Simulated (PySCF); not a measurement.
# C$_{2}$H$_{8}$FNSi$_{2}$: a changed input and its effect

System: C$_{2}$H$_{8}$FNSi$_{2}$, SMILES C=C[SiH2][Si@H](N)F.
Method of run 1: GIAO PBE0/6-31++G** NMR shielding, non-relativistic, gas phase (PySCF 2.14.0).

The geometry comes from this level: GFN2-xTB. Text and figures count atoms from 1; the logs count them from 0 in places.

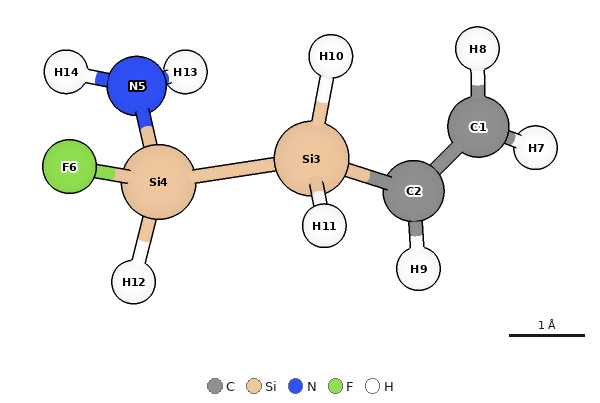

Figure 1. The input geometry (ball-and-stick view, seen at a tilt; atoms are numbered from 1 in the order of the input).

### Input file, run 1
```
{"job": {"kind": "nmr", "xc": "PBE0", "basis": "6-31++G**", "pop": true, "scf": {"aux": "def2-qzvpp-jkfit", "guess": "vsap"}}, "charge": 0, "multiplicity": 1}
C      2.187003     1.409699     0.279136
C      1.734253     0.240524    -0.144648
Si     0.514941    -0.850107     0.790611
Si    -1.450371    -0.961256    -0.399987
N     -2.310164     0.516638    -0.226273
F     -2.460226    -2.018952     0.290869
H      2.878304     2.015326    -0.288394
H      1.883821     1.817492     1.230063
H      2.078888    -0.119066    -1.108457
H      0.391127    -0.310785     2.152903
H      1.143004    -2.176905     0.916752
H     -1.413480    -1.491331    -1.769533
H     -1.879183     1.386921    -0.484358
H     -3.298595     0.541330    -0.420776
```

The first line tells a small driver script what to run in PySCF; the rest is the geometry in Å.

Launched with:
```bash
OMP_NUM_THREADS=1 python <driver script> task.json out
```

Hardware: 1 CPU thread, shared host.

### Output (run 1)
```
final grid: 111840 points
cycle   1  E = -811.1804635577  dE =  1.945e+00  |g| = 2.834e+00  |ddm| = 1.753e+02
cycle   2  E = -806.2924894445  dE =  4.888e+00  |g| = 4.755e+00  |ddm| = 1.750e+02
cycle   3  E = -813.8861151530  dE = -7.594e+00  |g| = 9.454e-01  |ddm| = 7.070e+00
cycle   4  E = -814.0770681374  dE = -1.910e-01  |g| = 4.860e-01  |ddm| = 2.664e+00
cycle   5  E = -814.1354852801  dE = -5.842e-02  |g| = 1.752e-01  |ddm| = 1.175e+00
cycle   6  E = -814.1418045836  dE = -6.319e-03  |g| = 9.144e-02  |ddm| = 4.413e-01
cycle   7  E = -814.1436669113  dE = -1.862e-03  |g| = 2.458e-02  |ddm| = 2.325e-01
cycle   8  E = -814.1438087746  dE = -1.419e-04  |g| = 1.000e-02  |ddm| = 5.770e-02
cycle   9  E = -814.1438324783  dE = -2.370e-05  |g| = 2.365e-03  |ddm| = 1.735e-02
cycle  10  E = -814.1438337627  dE = -1.284e-06  |g| = 5.814e-04  |ddm| = 5.614e-03
cycle  11  E = -814.1438338494  dE = -8.672e-08  |g| = 1.195e-04  |ddm| = 1.602e-03
cycle  12  E = -814.1438338537  dE = -4.298e-09  |g| = 2.508e-05  |ddm| = 4.271e-04
cycle  13  E = -814.1438338539  dE = -2.315e-10  |g| = 4.502e-06  |ddm| = 9.722e-05
converged SCF energy = -814.1438338539

GIAO shielding tensors (ppm)
atom      isotropic    diamagn.    paramagn.     s11        s22        s33       span
  0 C       65.921     255.856    -189.934    -46.957     71.490    173.232    220.189
  1 C       72.468     272.150    -199.682    -31.455     58.427    190.431    221.886
  2 Si     463.037     876.637    -413.600    416.898    471.983    500.231     83.333
  3 Si     388.937     873.250    -484.314    346.963    401.314    418.534     71.571
  4 N      252.945     332.585     -79.640    215.566    264.791    278.479     62.913
  5 F      374.455     459.807     -85.352    327.955    366.423    428.986    101.031
  6 H       25.327      28.670      -3.343     21.868     24.933     29.181      7.313
  7 H       25.472      32.263      -6.791     21.666     25.001     29.750      8.084
  8 H       25.351      33.265      -7.914     23.402     25.082     27.569      4.167
  9 H       27.663      29.978      -2.315     25.097     26.143     31.749      6.651
 10 H       27.480      28.055      -0.574     24.560     25.659     32.222      7.661
 11 H       25.682      29.039      -3.357     23.015     23.247     30.783      7.768
 12 H       31.494      35.957      -4.463     24.708     27.798     41.977     17.269
 13 H       30.895      30.249       0.647     24.082     26.714     41.889     17.807
```

The input of run 2 differs as follows (lines with − go, lines with + come):
```diff
-"basis": "6-31++G**"
-"pop": true
-"scf": {"aux": "def2-qzvpp-jkfit"
-"guess": "vsap"}
+"basis": "pcSseg-1"
```

What does this change do to the results?

The total energy of run 2 is 17.8 kcal/mol higher, which measures the change of settings and not a stability. The LUMO goes from −0.82 to −0.70 eV. Of all shieldings, the largest change is that of Si4, by −47.6 ppm. The number of SCF iterations is the same. The basis functions go from 164 to 156.

### Output (run 2)
```
coarse grid: 12528 points
cycle   1  E = -813.9849541890  dE =  4.003e-01  |g| = 6.975e-01  |ddm| = 3.326e+00
cycle   2  E = -813.9005517323  dE =  8.440e-02  |g| = 1.003e+00  |ddm| = 1.413e+00
cycle   3  E = -814.0779340231  dE = -1.774e-01  |g| = 6.233e-02  |ddm| = 8.955e-01
cycle   4  E = -814.0784913946  dE = -5.574e-04  |g| = 3.204e-02  |ddm| = 7.156e-02
cycle   5  E = -814.0787053056  dE = -2.139e-04  |g| = 7.618e-03  |ddm| = 3.279e-02
cycle   6  E = -814.0787172529  dE = -1.195e-05  |g| = 3.035e-03  |ddm| = 8.333e-03
cycle   7  E = -814.0787195439  dE = -2.291e-06  |g| = 5.513e-04  |ddm| = 2.721e-03
final grid: 111840 points
cycle   8  E = -814.1155217524  dE = -1.899e-05  |g| = 7.384e-03  |ddm| = 1.624e-02
cycle   9  E = -814.1155129187  dE =  8.834e-06  |g| = 9.695e-03  |ddm| = 1.387e-02
cycle  10  E = -814.1155342096  dE = -2.129e-05  |g| = 7.439e-04  |ddm| = 8.159e-03
cycle  11  E = -814.1155343214  dE = -1.118e-07  |g| = 2.370e-04  |ddm| = 8.183e-04
cycle  12  E = -814.1155343338  dE = -1.241e-08  |g| = 6.963e-05  |ddm| = 2.173e-04
cycle  13  E = -814.1155343348  dE = -9.647e-10  |g| = 2.840e-05  |ddm| = 6.393e-05
converged SCF energy = -814.1155343348

GIAO shielding tensors (ppm)
atom      isotropic    diamagn.    paramagn.     s11        s22        s33       span
  0 C       42.131     253.629    -211.498    -84.371     50.354    160.411    244.782
  1 C       50.546     262.776    -212.230    -66.378     36.952    181.064    247.441
  2 Si     424.865     882.341    -457.476    385.029    422.741    466.825     81.795
  3 Si     341.360     876.618    -535.258    297.553    356.248    370.278     72.725
  4 N      244.573     318.467     -73.895    201.530    255.919    276.269     74.738
  5 F      371.863     466.082     -94.219    320.959    360.814    433.818    112.859
  6 H       25.321      29.120      -3.798     21.882     24.907     29.174      7.292
  7 H       25.428      31.914      -6.485     21.541     25.081     29.663      8.121
  8 H       25.466      32.228      -6.762     23.390     25.198     27.810      4.419
  9 H       27.568      30.750      -3.183     24.914     26.069     31.720      6.806
 10 H       27.437      29.445      -2.008     24.432     25.682     32.198      7.766
 11 H       25.740      29.083      -3.343     23.027     23.290     30.903      7.876
 12 H       31.491      33.513      -2.023     24.391     28.083     41.998     17.607
 13 H       30.816      28.800       2.016     23.659     26.762     42.028     18.370
```

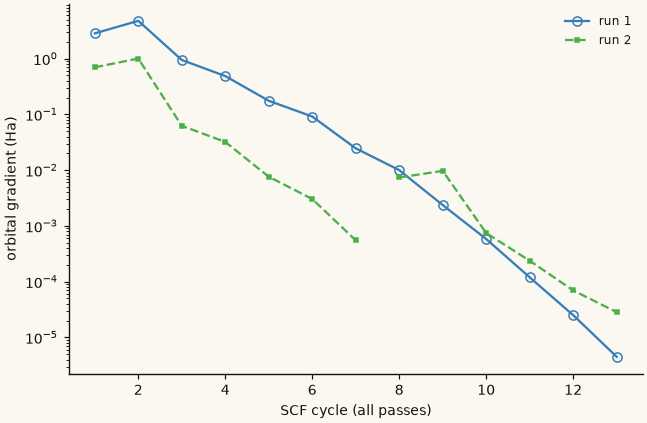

Figure 2. Convergence of the two runs: orbital gradient against the SCF cycle. A break in a curve parts two SCF passes (coarse and final grid). Run 1 takes 13 cycles in all, and run 2 takes 13.

### The two runs side by side

| quantity | run 1 | run 2 |
| --- | --- | --- |
| outcome | converged | converged |
| total energy (hartree) | −814.143834 | −814.115534 |
| HOMO (eV) | −7.38 | −7.36 |
| LUMO (eV) | −0.82 | −0.70 |
| dipole moment (D) | 2.83 | 2.83 |
| shielding of C1 (ppm) | 65.9 | 42.1 |
| shielding of C2 (ppm) | 72.5 | 50.5 |
| shielding of Si3 (ppm) | 463.0 | 424.9 |
| shielding of Si4 (ppm) | 388.9 | 341.4 |
| shielding of N5 (ppm) | 252.9 | 244.6 |
| shielding of F6 (ppm) | 374.5 | 371.9 |
| shielding of H9 (ppm) | 25.4 | 25.5 |
| SCF iterations | 13 | 13 |
| basis functions | 164 | 156 |
| wall time (shared host) | 30 s | 23 s |

Hardware for the timed runs behind this: one thread of Intel Xeon at 2.7 GHz. The machines were shared with other jobs.
